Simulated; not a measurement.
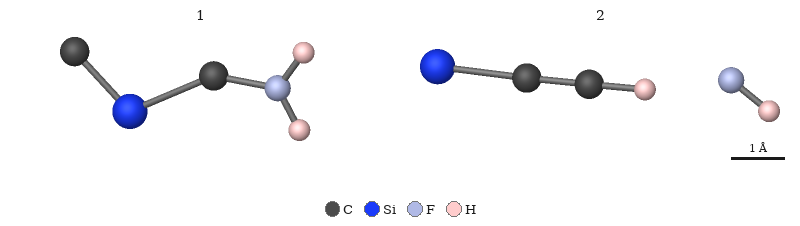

Two geometries of C2H2FSi (charge +1), drawn at one scale. One is the start of a relaxation, the other its converged end. Style: ball-and-stick. Shown at a tilt.

The calculation used RKS PBE-D4/def2-SVP. (force threshold 0.03 eV/Å; at most 250 steps)

Which geometry has the lower energy?

Answer. Structure 2 is the relaxed one. The Si atom moves most after the best rigid fit: 1.99 Å. By element the largest moves are Si 1.99 Å, H 1.47 Å, C 1.13 Å, F 1.10 Å. Among the contacts that change: C–F 1.284 → 2.853 Å, C–C 2.789 → 1.248 Å, C–Si 1.871 → 3.029 Å, F–H 0.910 → 1.756 Å. New bonds form: C–C (2.79 → 1.25 Å), C–H (1.89 → 1.11 Å). Bonds break: C–F (1.28 → 2.85 Å), C–Si (1.87 → 3.03 Å), F–H (0.91 → 1.76 Å). Over 29 accepted moves (31 points after the start) the energy falls by 1743.6 kJ/mol. The largest force component goes from 15 to 0.022 eV/Å. The line search rejected the trial steps at points 14, 19 of the run, counted from 0. The forces were under the threshold at step 29 (counted from 0), but the run went on from there.

Run time: the run behind this (6 atoms in its input) needed 27 s of wall time on 2 threads of Arm Neoverse V2. Command: `dft run in.yaml --threads 2 --pin off --events-out ev --progress --plain --max-ram 4352MiB`. The host was shared with other jobs. The program was a development build.
